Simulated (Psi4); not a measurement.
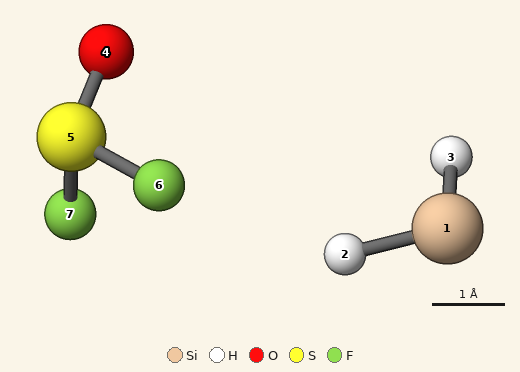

*The input geometry (ball-and-stick view, seen at a tilt; atoms are numbered from 1 in the order of the input).*

Bond lengths as drawn: F–S 1.59 Å, H–Si 1.53 Å and O–S 1.42 Å.

SiH₂SOF₂: interaction calculation (part 1 of 2)

The run: interaction calculation of SiH₂SOF₂, SMILES [SiH2].O=S(F)F. Method and program: M06-L/aug-cc-pVDZ, RKS (Psi4 1.11).

**Input file (f2h2ossi.py)**
```python
import psi4

psi4.set_memory(1600000000)
psi4.set_num_threads(1)
psi4.set_output_file('psi4.out', False)

geom = psi4.geometry("""
0 1
Si    -0.491200     0.468600    -0.213600
H      0.840300     0.578600     0.522500
H     -0.349100    -1.047200    -0.308900
--
0 1
O      0.224870     0.417760     5.612640
S      0.788020     1.718730     5.673660
F     -0.133400     2.650230     4.776630
F      1.978810     1.742940     4.623490
symmetry c1
no_reorient
no_com
""")

options = {'reference': 'rks'}
psi4.set_options(options)

e, wfn = psi4.energy("m06-l/aug-cc-pVDZ", bsse_type='nocp', molecule=geom, return_wfn=True)
print(f'm06-l/aug-cc-pVDZ energy: {e:.10f} Eh')
for k, v in sorted(psi4.core.scalar_variables().items()):
    print(f'{k:45s} {v:18.10f}')
```

Launch command:
```bash
python f2h2ossi.py
```

**The program's output**
```
Psi4 1.11 release

  //>>>>>>>>>>>>>>>>>>>>>>>>>>>>>>>>>>>//
  //   ManyBody Setup: N-Body Levels 2 //
  //<<<<<<<<<<<<<<<<<<<<<<<<<<<<<<<<<<<//

    Model chemistry "(auto)" (§A):          3
        Number of 1-body computations:      2 (nocp: 2, cp: 0, vmfc_compute: 0)
        Number of 2-body computations:      1 (nocp: 1, cp: 0, vmfc_compute: 0)

    -----------------------------------------------------------------------
                               Psi4 1.11 release

    h
    h
    h

    -----------------------------------------------------------------------

    Memory:     1.5 GiB
    Threads:    1
                ecpint, einsums, f̶o̶r̶t̶e̶, gauxc, gcp, g̶d̶m̶a̶, geometric, g̶p̶u̶_̶d̶f̶c̶c̶,
                i̶n̶t̶e̶g̶r̶a̶t̶o̶r̶x̶x̶, i̶p̶i̶, libefp, m̶d̶i̶, m̶p̶2̶d̶, m̶r̶c̶c̶, ooo,
                o̶p̶e̶n̶f̶e̶r̶m̶i̶o̶n̶p̶s̶i̶4̶, pcmsolver, p̶s̶i̶4̶f̶o̶c̶k̶c̶i̶, p̶s̶i̶x̶a̶s̶,
                p̶y̶e̶i̶n̶s̶u̶m̶s̶, r̶e̶s̶p̶, s̶i̶m̶i̶n̶t̶, s̶n̶s̶m̶p̶2̶,
                v̶2̶r̶d̶m̶_̶c̶a̶s̶s̶c̶f̶

   => Loading Basis Set <=

    Name: AUG-CC-PVDZ
    Role: ORBITAL
    Keyword: BASIS

         ---------------------------------------------------------
                                   SCF
                              RKS Reference
                        1 Threads,   1525 MiB Core
         ---------------------------------------------------------

  ==> Geometry <==

    Molecular point group: c1
    Full point group: C1

    Geometry (in Bohr), charge = 0, multiplicity = 1:

       Center              X                  Y                   Z               Mass
    ------------   -----------------  -----------------  -----------------  -----------------
         SI          -0.928233472825     0.885525662390    -0.403645500398    27.976926534650
         H            1.587936863222     1.093395536190     0.987381900552     1.007825032230
         H           -0.659703390397    -1.978921198579    -0.583736400154     1.007825032230

  Running in c1 symmetry.

  Rotational constants: A =      7.04414  B =      1.16862  C =      1.00234 [cm^-1]
  Rotational constants: A = 211177.93973  B =  35034.42151  C =  30049.25064 [MHz]
  Nuclear repulsion =    9.956246036569290

  Charge       = 0
  Multiplicity = 1
  Electrons    = 16
  Nalpha       = 8
  Nbeta        = 8

  ==> Algorithm <==

  SCF Algorithm Type is DF.
  DIIS enabled.
  MOM disabled.
  Fractional occupation disabled.
  Guess Type is SAD.
  Energy threshold   = 1.00e-06
  Density threshold  = 1.00e-06
  Integral threshold = 1.00e-12

  ==> Primary Basis <==

  Basis Set: AUG-CC-PVDZ
    Blend: AUG-CC-PVDZ
    Number of shells: 21
    Number of basis functions: 45
    Number of Cartesian functions: 47
    Spherical Harmonics?: true
    Max angular momentum: 2

  ==> DFT Potential <==

   => LibXC <=

    Version 7.1.2

   => Composite Functional: M06-L <=

    M06-L Meta-GGA XC Functional

    Deriv               =              1
    GGA                 =           TRUE
    Meta                =           TRUE

    Exchange Hybrid     =          FALSE
    MP2 Hybrid          =          FALSE

   => Exchange Functionals <=

    1.0000   XC_MGGA_X_M06_L

   => Correlation Functionals <=

    1.0000   XC_MGGA_C_M06_L

   => LibXC Density Thresholds  <==

    XC_MGGA_C_M06_L:  1.00E-12
    XC_MGGA_X_M06_L:  1.00E-15

   => Molecular Quadrature <=

    Radial Scheme          =       TREUTLER
    Pruning Scheme         =           NONE
    Nuclear Scheme         =       TREUTLER

    Blocking Scheme        =         OCTREE
    BS radius alpha        =              1
    Pruning alpha          =              1
    Radial Points          =             75
    Spherical Points       =            302
    Total Points           =          66597
    Total Blocks           =            548
    Max Points             =            255
    Max Functions          =             45
    Weights Tolerance      =       1.00E-15

   => Loading Basis Set <=

    Name: (AUG-CC-PVDZ AUX)
    Role: JKFIT
    Keyword: DF_BASIS_SCF

  ==> Integral Setup <==

  DFHelper Memory: AOs need 0.004 GiB; user supplied 0.899 GiB.
  SCF_SUBTYPE=INCORE selected. In-core MEM_DF algorithm will be used.
  Using in-core AOs.

  ==> MemDFJK: Density-Fitted J/K Matrices <==

    J tasked:                   Yes
    K tasked:                    No
    wK tasked:                   No
    Memory [MiB]:               921
    Algorithm:                 Core
    Schwarz Cutoff:           1E-12
    Mask sparsity (%):       0.0000
    Fitting Condition:        1E-10

   => Auxiliary Basis Set <=

  Basis Set: (AUG-CC-PVDZ AUX)
    Blend: AUG-CC-PVDZ-JKFIT
    Number of shells: 64
    Number of basis functions: 192
    Number of Cartesian functions: 220
    Spherical Harmonics?: true
    Max angular momentum: 3

  Cached 100.0% of DFT collocation blocks in 0.218 [GiB].

  Minimum eigenvalue in the overlap matrix is 1.4318393309E-03.
  Reciprocal condition number of the overlap matrix is 2.5909248348E-04.
    Using symmetric orthogonalization.

  ==> Pre-Iterations <==

  SCF Guess: Superposition of Atomic Densities via on-the-fly atomic UHF (no occupation information).

   -------------------------
    Irrep   Nso     Nmo
   -------------------------
     A         45      45
   -------------------------
    Total      45      45
   -------------------------

  ==> Iterations <==

                           Total Energy        Delta E     RMS |[F,P]|

   @DF-RKS iter SAD:  -290.23058781253349   -2.90231e+02   0.00000e+00
   @DF-RKS iter   1:  -290.57539365031181   -3.44806e-01   3.79459e-03 ADIIS/DIIS
   @DF-RKS iter   2:  -290.59748916906887   -2.20955e-02   1.67109e-03 ADIIS/DIIS
   @DF-RKS iter   3:  -290.60176672878282   -4.27756e-03   1.53276e-04 ADIIS/DIIS
   @DF-RKS iter   4:  -290.60181287657389   -4.61478e-05   2.72214e-05 DIIS
   @DF-RKS iter   5:  -290.60181387629268   -9.99719e-07   7.58828e-06 DIIS
   @DF-RKS iter   6:  -290.60181399265434   -1.16362e-07   4.00961e-06 DIIS
   @DF-RKS iter   7:  -290.60181402237828   -2.97239e-08   3.37712e-07 DIIS
  Energy and wave function converged.

  ==> Post-Iterations <==

   Electrons on quadrature grid:
      Ntotal   =   16.0000052260 ; deviation = 5.226e-06

    Orbital Energies [Eh]
    ---------------------

    Doubly Occupied:

       1A    -65.867896     2A     -5.268289     3A     -3.586484
       4A     -3.574874     5A     -3.571830     6A     -0.477416
       7A     -0.301086     8A     -0.219069

    Virtual:

       9A     -0.132292    10A      0.006977    11A      0.010037
      12A      0.037170    13A      0.040128    14A      0.041822
      15A      0.085385    16A      0.088025    17A      0.108032
      18A      0.119823    19A      0.125112    20A      0.128826
      21A      0.246484    22A      0.269986    23A      0.283675
      24A      0.296124    25A      0.339465    26A      0.350930
      27A      0.354208    28A      0.388223    29A      0.402773
      30A      0.453605    31A      0.491966    32A      0.538043
      33A      0.545012    34A      0.556091    35A      0.604831
      36A      0.744690    37A      0.810234    38A      0.924217
      39A      1.080819    40A      1.635877    41A      1.716712
      42A      1.764529    43A      1.825362    44A      1.999227
      45A      2.033496

    Final Occupation by Irrep:
              A
    DOCC [     8 ]
    NA   [     8 ]
    NB   [     8 ]

  @DF-RKS Final Energy:  -290.60181402237828

   => Energetics <=

    Nuclear Repulsion Energy =              9.9562460365692900
    One-Electron Energy =                -421.7425717471178928
    Two-Electron Energy =                 142.7563286001874587
    DFT Exchange-Correlation Energy =     -21.5718169120171268
    Empirical Dispersion Energy =           0.0000000000000000
    VV10 Nonlocal Energy =                  0.0000000000000000
    Total Energy =                       -290.6018140223782780

Computation Completed

Properties will be evaluated at   0.000000,   0.000000,   0.000000 [a0]

Properties computed using the SCF density matrix

 Multipole Moments:

 ------------------------------------------------------------------------------------
     Multipole            Electronic (a.u.)      Nuclear  (a.u.)        Total (a.u.)
 ------------------------------------------------------------------------------------

 L = 1.  Multiply by 2.5417464519 to convert [e a0] to [Debye]
 Dipole X            :         12.1559471          -12.0670351            0.0889120
 Dipole Y            :        -11.5966262           11.5118336           -0.0847926
 Dipole Z            :          5.2860584           -5.2473915            0.0386669
 Magnitude           :                                                    0.1288031

 ------------------------------------------------------------------------------------

	total time  =          3 seconds =       0.05 minutes

    Psi4 run time: 0:00:03.07

    -----------------------------------------------------------------------
                               Psi4 1.11 release

    h
    h
    h

    -----------------------------------------------------------------------

    Memory:     1.5 GiB
    Threads:    1
                ecpint, einsums, f̶o̶r̶t̶e̶, gauxc, gcp, g̶d̶m̶a̶, geometric, g̶p̶u̶_̶d̶f̶c̶c̶,
                i̶n̶t̶e̶g̶r̶a̶t̶o̶r̶x̶x̶, i̶p̶i̶, libefp, m̶d̶i̶, m̶p̶2̶d̶, m̶r̶c̶c̶, ooo,
                o̶p̶e̶n̶f̶e̶r̶m̶i̶o̶n̶p̶s̶i̶4̶, pcmsolver, p̶s̶i̶4̶f̶o̶c̶k̶c̶i̶, p̶s̶i̶x̶a̶s̶,
                p̶y̶e̶i̶n̶s̶u̶m̶s̶, r̶e̶s̶p̶, s̶i̶m̶i̶n̶t̶, s̶n̶s̶m̶p̶2̶,
                v̶2̶r̶d̶m̶_̶c̶a̶s̶s̶c̶f̶

  ==> Geometry <==

    Molecular point group: c1
    Full point group: C1

    Geometry (in Bohr), charge = 0, multiplicity = 1:

       Center              X                  Y                   Z               Mass
    ------------   -----------------  -----------------  -----------------  -----------------
         O            0.424942713832     0.789451986171    10.606352440790    15.994914619570
         S            1.489141981383     3.247928983608    10.721663528965    31.972071174400
         F           -0.252089465136     5.008208869472     9.026522502646    18.998403162730
         F            3.739408954317     3.293679253106     8.737129843793    18.998403162730

  Running in c1 symmetry.

  Rotational constants: A =      0.16741  B =      0.00623  C =      0.00623 [cm^-1]
  Rotational constants: A =   5018.68695  B =    186.78876  C =    186.72361 [MHz]
  Nuclear repulsion =  193.929967609485345

  Charge       = 0
  Multiplicity = 1
  Electrons    = 42
  Nalpha       = 21
  Nbeta        = 21

  ==> Primary Basis <==

  Basis Set: AUG-CC-PVDZ
    Blend: AUG-CC-PVDZ
    Number of shells: 38
    Number of basis functions: 96
    Number of Cartesian functions: 104
    Spherical Harmonics?: true
    Max angular momentum: 2

   => Molecular Quadrature <=

    Radial Scheme          =       TREUTLER
    Pruning Scheme         =           NONE
    Nuclear Scheme         =       TREUTLER

    Blocking Scheme        =         OCTREE
    BS radius alpha        =              1
    Pruning alpha          =              1
    Radial Points          =             75
    Spherical Points       =            302
    Total Points           =          88339
    Total Blocks           =            728
    Max Points             =            256
    Max Functions          =             96
    Weights Tolerance      =       1.00E-15

  ==> Integral Setup <==

  DFHelper Memory: AOs need 0.029 GiB; user supplied 0.557 GiB.
  SCF_SUBTYPE=INCORE selected. In-core MEM_DF algorithm will be used.
  Using in-core AOs.

  ==> MemDFJK: Density-Fitted J/K Matrices <==

    J tasked:                   Yes
    K tasked:                    No
    wK tasked:                   No
    Memory [MiB]:               570
    Algorithm:                 Core
    Schwarz Cutoff:           1E-12
    Mask sparsity (%):       0.0000
    Fitting Condition:        1E-10

   => Auxiliary Basis Set <=

  Basis Set: (AUG-CC-PVDZ AUX)
    Blend: AUG-CC-PVDZ-JKFIT
    Number of shells: 124
    Number of basis functions: 386
    Number of Cartesian functions: 453
    Spherical Harmonics?: true
    Max angular momentum: 3

  Cached 100.0% of DFT collocation blocks in 0.560 [GiB].
```

Timing: the Psi4 run behind this (7 atoms in its input) took 32 s of wall time on one thread of AMD EPYC 7B13 (Zen 3). The host was shared, so the time is rough.
